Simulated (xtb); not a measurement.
# GFN0-xTB run of C2H6ClFGa− (SMILES [CH3][GaH-]([F])[CH2]Cl)

What is the energy change on altering one bond length of C2H6ClFGa− at GFN0-xTB? 

The calculation is run with xtb 6.7.1.

1 further run of the same task is left out (set aside as unsound or not needed).

## 1. The system as given

The species is C2H6ClFGa− (11 atoms), meant as a singlet with charge -1. SMILES: `[CH3][GaH-]([F])[CH2]Cl`. Geometry: a GFN2-xTB relaxation, a rough one for these elements and not checked as a minimum. This is one conformer, not always the lowest.

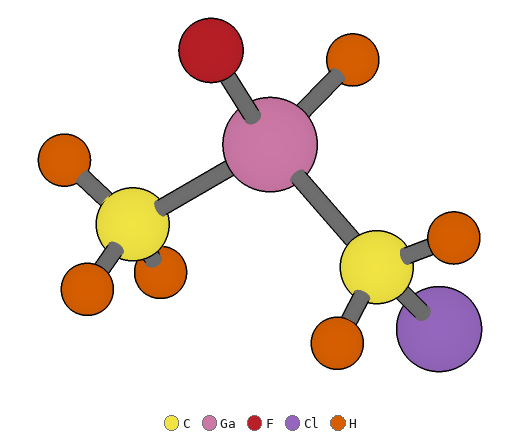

The structure, seen from a chosen angle (carbon yellow, gallium pink, fluorine red, chlorine purple, hydrogen orange).

## 2. Energy and forces at GFN0-xTB

Contents of .CHRG:

```
-1
```

Contents of .UHF:

```
0
```

Contents of struc.xyz:

```xyz
11

C     -1.556010     0.478480     0.589820
Ga     0.427710     0.665830     0.169040
F      1.340580     0.979380     1.702540
C      1.223650    -1.080680    -0.581450
Cl     0.364410    -0.992380    -2.153840
H     -1.932680     1.308600     1.198520
H     -1.749860    -0.437320     1.162490
H     -2.189460     0.431910    -0.301880
H      0.846240     1.838840    -0.782810
H      0.940610    -2.050770    -0.158280
H      2.284820    -1.141890    -0.844150
```

On the command line:

```sh
$ xtb struc.xyz --gfn0 --json --grad > run.log
```

Log:

```text
* xtb version 6.7.1
[...]
[WARNING] Please study the warnings concerning your input carefully
-1- prog_main_parseArguments: The use of '--gfn0' is discouraged, please use '--gfn 0' next time
########################################################################
[...]
          :  # basis functions                  44          :
[...]
          :  # electrons                        32          :
[...]
 Zeroth order Hamiltonian       ...        0 min,  0.000 sec ( 12.852%)
[...]
         ::                     SUMMARY                     ::
         :::::::::::::::::::::::::::::::::::::::::::::::::::::
         :: total energy             -18.427318614756 Eh    ::
         :: gradient norm              0.020157475938 Eh/a0 ::
         :: HOMO-LUMO gap              4.748703815970 eV    ::
         ::.................................................::
         :: H0 energy                -17.320039848168 Eh    ::
         :: repulsion energy           0.105699961880 Eh    ::
         :: electrostat energy        -1.209584530071 Eh    ::
         :: -> Gsolv                   0.000000000000 Eh    ::
         ::    -> Gsasa                0.000000000000 Eh    ::
         ::    -> Gshift               0.000000000000 Eh    ::
         :: dispersion energy         -0.003394198397 Eh    ::
         :: short-range corr.         -0.000000000000 Eh    ::
         :: add. restraining           0.000000000000 Eh    ::
         :: total charge              -1.000000000000 e     ::
         :::::::::::::::::::::::::::::::::::::::::::::::::::::
[...]
        16        2.0000           -0.3992572             -10.8643 (HOMO)
        17                         -0.2247455              -6.1156 (LUMO)
[...]
     #   Z          covCN         q      C6AA      α(0)
     1   6 C        3.624    -0.470    35.402     8.664
     2  31 Ga       3.639     0.462   241.678    34.044
     3   9 F        0.690    -0.344    12.901     4.139
     4   6 C        3.581    -0.249    29.326     7.935
     5  17 Cl       1.235    -0.382   109.435    15.992
     6   1 H        0.924     0.018     2.769     2.602
     7   1 H        0.924     0.038     2.480     2.463
     8   1 H        0.924     0.040     2.446     2.446
     9   1 H        0.901    -0.130     6.734     4.060
    10   1 H        0.924     0.013     2.838     2.635
    11   1 H        0.924     0.004     2.984     2.701
[...]
     #   Z sym  total        # sym  WBO       # sym  WBO       # sym  WBO
 ---------------------------------------------------------------------------
     1   6 C    3.664 --     6 H    0.956     8 H    0.956     7 H    0.955
                             2 Ga   0.738
     2  31 Ga   3.031 --     9 H    0.818     1 C    0.738     3 F    0.653
                             4 C    0.604     5 Cl   0.101
     3   9 F    0.684 --     2 Ga   0.653
     4   6 C    3.584 --     5 Cl   1.004    10 H    0.966    11 H    0.964
                             2 Ga   0.604
     5  17 Cl   1.147 --     4 C    1.004     2 Ga   0.101
     6   1 H    0.987 --     1 C    0.956
     7   1 H    0.987 --     1 C    0.955
     8   1 H    0.988 --     1 C    0.956
     9   1 H    0.857 --     2 Ga   0.818
    10   1 H    1.001 --     4 C    0.966
[...]
          | TOTAL ENERGY              -18.427318614756 Eh   |
          | GRADIENT NORM               0.020157475938 Eh/α |
          | HOMO-LUMO GAP               4.748703815970 eV   |
           -------------------------------------------------
[...]
```

Standard error:

```text
normal termination of xtb
```

Run time: 0.03 s. Hardware: 1 thread of AMD EPYC 9R45 (Zen 5), shared host.

## 3. The distorted shape

Contents of mol.coord:

```
$coord
     -2.581343209525      0.930595630072      1.620084883355  c
      1.167344298417      1.284635819521      0.824925924635  ga
      2.892418585804      1.877159445897      3.722820936749  f
      2.671452910052     -2.015789754400     -0.593294634635  c
      1.047724634729     -1.848926937595     -3.564681095736  cl
     -3.293146348888      2.499295080646      2.770361175415  h
     -2.947666618784     -0.800015554860      2.702274343145  h
     -4.137479760823      0.816191610487     -0.570470522502  h
      1.958251373357      3.501303460968     -0.973809887090  h
      2.136584827738     -3.848994170638      0.206380769523  h
      4.676773581721     -2.131459890488     -1.089725687574  h
$end
```

On the command line:

```sh
$ xtb --grad --gfn 0 --chrg -1 -- mol.coord > xtb.out
```

Log, cut to the lines that bear on the results:

```text
* xtb version 6.7.1
[...]
          :  # basis functions                  44          :
[...]
          :  # electrons                        32          :
[...]
 Zeroth order Hamiltonian       ...        0 min,  0.000 sec ( 12.855%)
[...]
         ::                     SUMMARY                     ::
         :::::::::::::::::::::::::::::::::::::::::::::::::::::
         :: total energy             -18.397630279792 Eh    ::
         :: gradient norm              0.081539659402 Eh/a0 ::
         :: HOMO-LUMO gap              4.743223978312 eV    ::
         ::.................................................::
         :: H0 energy                -17.269777835776 Eh    ::
         :: repulsion energy           0.088706490300 Eh    ::
         :: electrostat energy        -1.212949219832 Eh    ::
         :: -> Gsolv                   0.000000000000 Eh    ::
         ::    -> Gsasa                0.000000000000 Eh    ::
         ::    -> Gshift               0.000000000000 Eh    ::
         :: dispersion energy         -0.003609714484 Eh    ::
         :: short-range corr.         -0.000000000000 Eh    ::
         :: add. restraining           0.000000000000 Eh    ::
         :: total charge              -1.000000000000 e     ::
         :::::::::::::::::::::::::::::::::::::::::::::::::::::
[...]
        16        2.0000           -0.3992324             -10.8637 (HOMO)
        17                         -0.2249221              -6.1204 (LUMO)
[...]
          | TOTAL ENERGY              -18.397630279792 Eh   |
          | GRADIENT NORM               0.081539659402 Eh/α |
          | HOMO-LUMO GAP               4.743223978312 eV   |
           -------------------------------------------------
[...]
```

Standard error:

```text
normal termination of xtb
```

Run time: 0.034 s. Hardware: 1 thread of AMD EPYC 9R45 (Zen 5), shared host.

## 4. Outcome

Level: GFN0-xTB.

```
                                                         quantity         value
                                        first shape: total energy  -18.42732 Eh
                                         first shape: HOMO energy     -10.86 eV
                                         first shape: LUMO energy      -6.12 eV
                                       first shape: HOMO–LUMO gap       4.75 eV
                                   first shape: dispersion energy  -8.91 kJ/mol
                            first shape: largest force on an atom    0.627 eV/Å
                      first shape: mean polarisability (D4 model)    87.7 bohr³
                                    distorted shape: total energy  -18.39763 Eh
                                     distorted shape: HOMO energy     -10.86 eV
                                     distorted shape: LUMO energy      -6.12 eV
                                   distorted shape: HOMO–LUMO gap       4.74 eV
                               distorted shape: dispersion energy  -9.48 kJ/mol
                        distorted shape: largest force on an atom    3.240 eV/Å
                  distorted shape: mean polarisability (D4 model)    91.2 bohr³
energy change with the C1–H8 bond stretched from 1.095 to 1.423 Å      0.808 eV
```

In words: With the C1–H8 bond stretched from 1.095 to 1.423 Å the energy rises by 0.81 eV (77.9 kJ/mol). The first shape isn't relaxed at this level, so the change isn't measured from a minimum. The largest force (first shape) is 0.63 eV/Å: the shape isn't a stationary point for this species at this level.
